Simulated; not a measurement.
# Simulated STM of Co monolayer on Be(0001), started antiferromagnetic, part 3 of 4

Wanted: filled- and empty-state images of Co monolayer on Be(0001), started antiferromagnetic.

Plane-wave DFT, PBE, built-in PAW (the session's first sound run).

So far. Step 2 (Relaxing the slab): The work function of the upper face is 5.14 eV.

In doubt: warnings of the run leave room for a lower electronic state (step 3), so energies may not be the lowest and differences between runs may mislead.

**3. Images and spectra (continued)**

Level of this step: plane-wave DFT, PBE, built-in PAW; Tersoff-Hamann images.

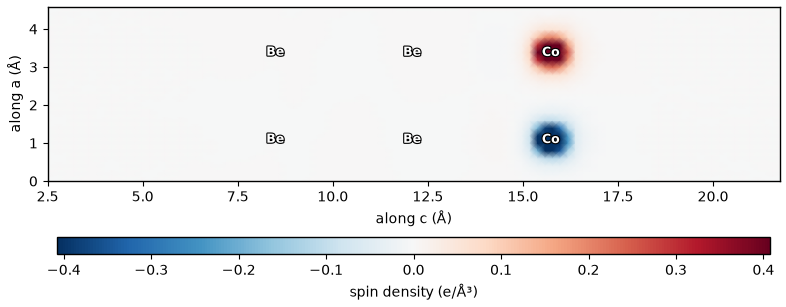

Spin density in the ca plane at fractional y = 0.000, with atoms of Be and Co within 0.2 Å of it. The map starts off the cell's origin, so that atoms lie inside it. The far vacuum is left out of the map.

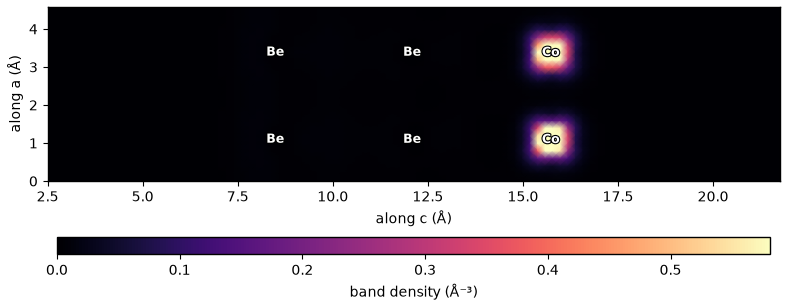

Band density in the ca plane at fractional y = 0.000, with atoms of Be and Co within 0.2 Å of it. The map starts off the cell's origin, so that atoms lie inside it. The far vacuum is left out of the map.

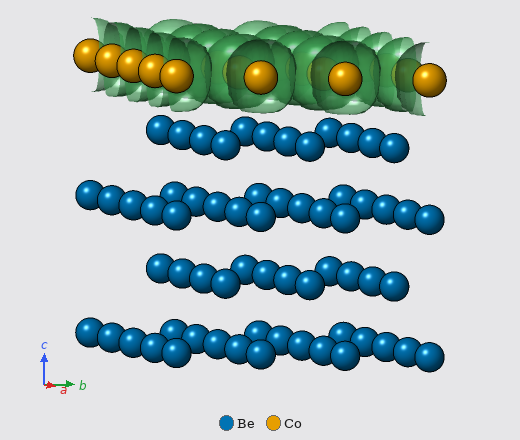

Surface of band density = 0.016 Å⁻³, which holds about 70 % of the integral of its size. 2×3×1 cells are drawn.

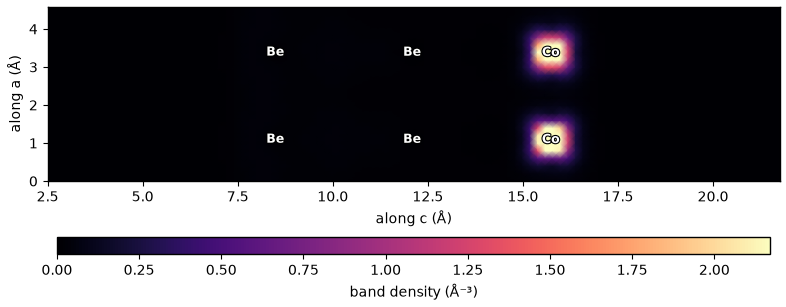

Band density in the ca plane at fractional y = 0.000, with atoms of Be and Co within 0.2 Å of it. The map starts off the cell's origin, so that atoms lie inside it. The far vacuum is left out of the map.

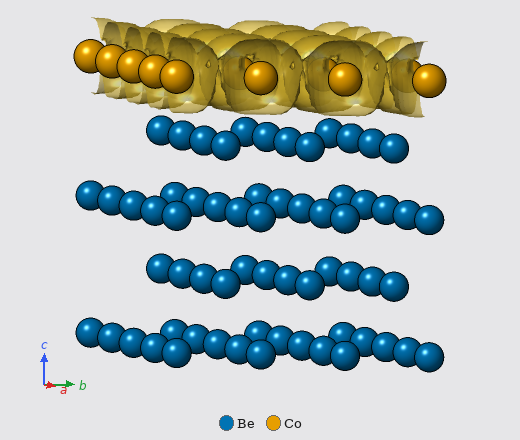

Surface of band density = 0.047 Å⁻³, which holds about 70 % of the integral of its size. 2×3×1 cells are drawn.

By hand: a state at energy E under a flat barrier decays with κ = 0.512 √(barrier in eV) Å⁻¹. For the window at +0.3 V the mean barrier is 5.14 − (+0.15) = 4.99 eV, so κ = 1.14 Å⁻¹ for states at the zone centre; the fit gives 1.22 Å⁻¹. It is larger, as for states with momentum along the surface, which decay faster.

Over the biases and setpoints the corrugation runs from 0.0012 to 0.13 Å.

**4. Varying the input**

A run with a changed input: it repeats the earlier run that gave the images with kpoints.mp_grid.grid from [18, 30, 1] to [4, 8, 1]; its output block differs too.

The input, input.yaml:

```yaml
crystal:
  lattice:
    - [4.58, 0.0, 0.0]
    - [1.145, 1.9831981747, 0.0]
    - [0.0, 0.0, 24.17686]
  atoms:
    - { symbol: Be, position: [0.0, 0.0, 0.3515758457] }
    - { symbol: Be, position: [0.5, 0.0, 0.3515758457] }
    - { symbol: Be, position: [0.33333333, 0.66666667, 0.4257879228] }
    - { symbol: Be, position: [0.83333333, 0.66666667, 0.4257879228] }
    - { symbol: Be, position: [-0.0006514928, 0.0006514928, 0.5004263189] }
    - { symbol: Be, position: [0.4993473687, 0.0006526313, 0.5004267311] }
    - { symbol: Be, position: [0.3321469631, 0.6678530369, 0.5756985455] }
    - { symbol: Be, position: [0.8321435128, 0.6678564872, 0.5756972665] }
    - { symbol: Co, position: [-0.0019160448, 0.0019160448, 0.6514329393], spin: 3.0 }
    - { symbol: Co, position: [0.4980840713, 0.0019159287, 0.6514335013], spin: -3.0 }
magnetization:
  spin_polarized: true
kpoints:
  mp_grid: { grid: [4, 8, 1] }
hamiltonian:
  xc: pbe
scf:
  occupations: { method: fermi_dirac, width: 0.05 }
  convergence: { dr2_threshold: 1.0e-09 }
  n_extra_bands: 22
efield:
  axis: 3
  dipole_correction: true
  ramp_position: 0.97
  ramp_width: 0.06
output:
  band_densities: [{ e_range: [-1.0, 0] }, { e_range: [0, 1.0] }]
  write_potential: true
  write_density: true
  volumetric_format: npy
```

Run with:

```
dft run input.yaml --threads 4 --pin off --max-ram 6144MiB --backend cpu --events-out ev --progress --plain --runs-dir out
```

Numbers of over 12 decimals in the logs are rounded to 6 here.

Output:

```text
[...]
Crystal: 10 atoms, lattice volume = 219.600 Å³
Basis set: ecut = 420 eV, 4315 PW (Γ)
Bands: 47, of which v1, the nominal top of the filled ones, is band 25 counted from 1 (24 counted from 0)
Symmetry: 2 space group operations
k-points: 13 of 32 (time reversal used)
[...]
Starting moments: Σ|m| = 6 μB on 2 of 10 sites
[...]
SCF iter   1: F=—  HF=-10994.043133 eV  |F-HF|=—  |Δ(HF+E_count)|=         —  Δρ=7.26e-2 (↑7.25e-2 ↓7.26e-2)  dr2=1.88e1  dr2_m=8.77e0  M=0.001 μB ∫|m|=2.962 μB  β_m=0.30  ethr=3.10e-3  p=0.000 e·Å  D=1.19e-6 V/Å  ΔV_dip=-0.00 eV  dr2_dipole=1.63e0  V_vac-E_F(+/−)=8.50/8.50 eV  ⟨swp⟩=10.5  Hψ=8903  notcnv=0  defer=220
[...]
SCF iter  34: F=-10992.001461 eV  HF=-10992.001461 eV  |F-HF|=2.36e-11  |Δ(HF+E_count)|=  4.55e-11  Δρ=5.08e-8 (↑4.70e-8 ↓5.08e-8)  dr2=3.53e-11  dr2_m=7.76e-13  M=-0.000 μB ∫|m|=0.783 μB  ethr=1.00e-12  p=0.000 e·Å  D=1.15e-4 V/Å  ΔV_dip=-0.00 eV  dr2_dipole=6.55e-14  V_vac-E_F(+/−)=5.13/5.13 eV  ⟨swp⟩=16.1  Hψ=8162  notcnv=0
SCF 1 converged in 34 iterations: F = -10992.001461 eV  dr2 = 3.53e-11
[...]
point 1 (+, 4.0e-4 eV away): F - F(close) = +1.038e-5 eV
  point 2 (+, 1.6e-3 eV away): F - F(close) = +4.275e-5 eV
  point 3 (+, 6.4e-3 eV away): F - F(close) = +1.750e-4 eV
  point 4 (-, 4.0e-4 eV away): F - F(close) = +1.024e-5 eV
  point 5 (-, 1.6e-3 eV away): F - F(close) = +4.129e-5 eV
  point 6 (-, 6.4e-3 eV away): F - F(close) = +1.585e-4 eV
[...]
SCF iter  12: F=-10992.042439 eV  HF=-10992.042439 eV  |F-HF|=3.46e-11  |Δ(HF+E_count)|=  1.64e-11  Δρ=5.07e-8 (↑5.07e-8 ↓2.17e-8)  dr2=1.47e-11  dr2_m=5.97e-13  M=-1.320 μB ∫|m|=1.666 μB  ethr=1.00e-12  p=0.006 e·Å  D=4.88e-3 V/Å  ΔV_dip=-0.12 eV  dr2_dipole=2.24e-12  V_vac-E_F(+/−)=5.12/5.24 eV  ⟨swp⟩=1.0  Hψ=2549  notcnv=0
SCF 2 converged in 12 iterations: F = -10992.042439 eV  dr2 = 1.47e-11
[...]
SCF iter   4: F=—  HF=-10992.042443 eV  |F-HF|=—  |Δ(HF+E_count)|=   9.04e-5  Δρ=1.35e-4 (↑1.35e-4 ↓7.74e-5)  dr2=1.05e-4  dr2_m=2.04e-6  M=-1.319 μB ∫|m|=1.664 μB  ethr=1.27e-6  p=0.006 e·Å  D=4.85e-3 V/Å  ΔV_dip=-0.12 eV  dr2_dipole=2.57e-6  V_vac-E_F(+/−)=5.12/5.24 eV  ⟨swp⟩=1.2  Hψ=2763  notcnv=0
this SCF's setup event announced max_iter 4: a cap that the engine derives, which gives way to 154 iterations because this look along open shells stands lower than the state that it set out from. From here on the SCF can send more iterations than it announced.
SCF iter   5: F=—  HF=-10992.042439 eV  |F-HF|=—  |Δ(HF+E_count)|=   3.90e-6  Δρ=4.38e-5 (↑4.38e-5 ↓2.01e-5)  dr2=8.05e-6  dr2_m=4.61e-7  M=-1.319 μB ∫|m|=1.665 μB  ethr=2.46e-7  p=0.006 e·Å  D=4.86e-3 V/Å  ΔV_dip=-0.12 eV  dr2_dipole=3.62e-7  V_vac-E_F(+/−)=5.12/5.24 eV  ⟨swp⟩=1.0  Hψ=2548  notcnv=0
[...]
SCF iter  13: F=-10992.042439 eV  HF=-10992.042439 eV  |F-HF|=1.82e-12  |Δ(HF+E_count)|=  1.82e-12  Δρ=1.16e-8 (↑1.16e-8 ↓3.27e-9)  dr2=1.17e-12  dr2_m=4.86e-14  M=-1.320 μB ∫|m|=1.666 μB  ethr=1.00e-12  p=0.006 e·Å  D=4.88e-3 V/Å  ΔV_dip=-0.12 eV  dr2_dipole=2.40e-13  V_vac-E_F(+/−)=5.12/5.24 eV  ⟨swp⟩=1.0  Hψ=2548  notcnv=0
SCF 3 converged in 13 iterations: F = -10992.042439 eV  dr2 = 1.17e-12
[...]
SCF iter   2: F=-10992.042439 eV  HF=-10992.042439 eV  |F-HF|=3.46e-11  |Δ(HF+E_count)|=  2.73e-11  Δρ=5.68e-9 (↑5.68e-9 ↓5.11e-9)  dr2=6.98e-13  dr2_m=2.91e-16  M=-1.320 μB ∫|m|=1.666 μB  ethr=1.00e-12  p=0.006 e·Å  D=4.88e-3 V/Å  ΔV_dip=-0.12 eV  dr2_dipole=1.43e-13  V_vac-E_F(+/−)=5.12/5.24 eV  ⟨swp⟩=10.1  Hψ=4740  notcnv=0
SCF 4 converged in 2 iterations: F = -10992.042439 eV  dr2 = 6.98e-13
[...]
SCF iter   4: F=—  HF=-10992.049674 eV  |F-HF|=—  |Δ(HF+E_count)|=   9.07e-1  Δρ=7.87e-3 (↑7.87e-3 ↓2.20e-3)  dr2=2.63e0  dr2_m=2.10e-2  M=-2.497 μB ∫|m|=3.018 μB  ethr=2.00e-6  p=0.018 e·Å  D=1.46e-2 V/Å  ΔV_dip=-0.35 eV  dr2_dipole=1.14e0  V_vac-E_F(+/−)=5.23/5.58 eV  ⟨swp⟩=1.1  Hψ=4334  notcnv=0
an SCF towards Hund's moment on open shells that bore less, with the run's symmetry operations kept, reached no lower state that the run goes on to. This is no proof of a minimum
[...]
SCF converged after 2 iterations
Magnetization: -1.3196 μB (24.3402 up, 25.6598 down)
Absolute magnetization: 1.6676 μB (∫|ρ↑−ρ↓|, with the PAW one-centre terms)
[...]
Per-site moments (μB) at R_I (Å): [(0.00555839, 0.919351), (0.00555842, 0.919351), (0.000945215, 0.919351), (0.00094538, 0.919351), (-0.016258, 0.922463), (-0.016258, 0.922466), (0.000412994, 0.927370), (0.000411612, 0.927354), (-0.675279, 0.931280), (-0.675276, 0.931273)]
Free energy (F): -10992.042439 eV
[...]
Internal energy: -10992.008851 eV  (E = F + TS)
E sigma→0 (E₀):  -10992.025645 eV
Entropy (-TS):   -0.033588 eV (-3.359 meV/atom)
Fermi energy:    0.934051 eV
Dipole field:    D = 0.004879 V/Å  (p = 0.005921 e·Å, saw-weighted, corrected)
Work function:   Φ+ = 5.1241 eV   Φ− = 5.2421 eV
[...]
--- Band table (eV; the first three rows and the last of 26) ---
  k-point 0 ↑: bands = [... 21 lower, -0.5894, -0.1131, 0.8985, 0.9778, 1.4916, 1.4925, 2.1967, 2.2097, ... 18 higher]
  k-point 1 ↑: bands = [... 21 lower, -0.2328, -0.1547, 0.2741, 0.5371, 1.3243, 1.4049, 1.8833, 3.3322, ... 18 higher]
  k-point 2 ↑: bands = [... 21 lower, 0.0273, 0.3764, 0.5822, 0.6872, 1.2006, 2.1462, 2.9486, 3.5724, ... 18 higher]
  k-point 12 ↓: bands = [... 21 lower, -0.7707, 0.3214, 0.3214, 1.8749, 1.8749, 3.5189, 3.5189, 4.0153, ... 18 higher]
--- Band densities, each state counted as filled ---
  window                                       electrons  max residual (eV)  cut levels
  e_range: [-1, 0]                   2.718750 + 3.062500             3.0e-6           0
  e_range: [0, 1]                    2.406250 + 1.593750             3.3e-6           0
```

Elapsed: 82 s, on 4 threads of AMD EPYC 9R14 (Zen 4), shared host; peak memory 0.98 GiB; 5.3 min of CPU time.

```tsv
quantity	this run	earlier run	difference
work function, upper face (eV)	5.124	5.139	-0.015
work function, lower face (eV)	5.242	5.262	-0.019
dipole along the normal (e·Å)	0.005921	0.006129	-2.1e-4
total moment (μB)	-1.320	1.22e-5	-1.3
decay constant at -1 V (Å⁻¹)	1.502	1.317	0.19
corrugation at -1 V, setpoint from 3 Å (Å)	0.03633	0.04651	-0.010
corrugation at -1 V, setpoint from 3 Å, polarised tip (Å)	0.04168	0.09285	-0.051
decay constant at +1 V (Å⁻¹)	1.098	1.103	-0.0048
corrugation at +1 V, setpoint from 3 Å (Å)	0.02320	0.02928	-0.0061
```

What moves beyond 0.01 in its unit (for the dipole 0.5 % and 5e-5 e·Å, for corrugations under 0.1 Å a tenth of their size): total moment (-1.32 μB), decay constant at -1 V (+0.185 Å⁻¹), corrugation at -1 V, setpoint from 3 Å, polarised tip (-0.0512 Å), dipole along the normal (-0.000208 e·Å) and corrugation at -1 V, setpoint from 3 Å (-0.0102 Å), among others.

The change shows in the results, which are not taken further.

[end of part 3 of 4]

[Logs are printed without paths, hosts, clocks, repeated set-up lines and the standing remarks that a program may print on its own settings, such as how far it seeks lower states.]

[Hosts, paths, dates, database ids (printed as entryN), source tags and the programs' standing remarks are cut or masked in the printed files.]
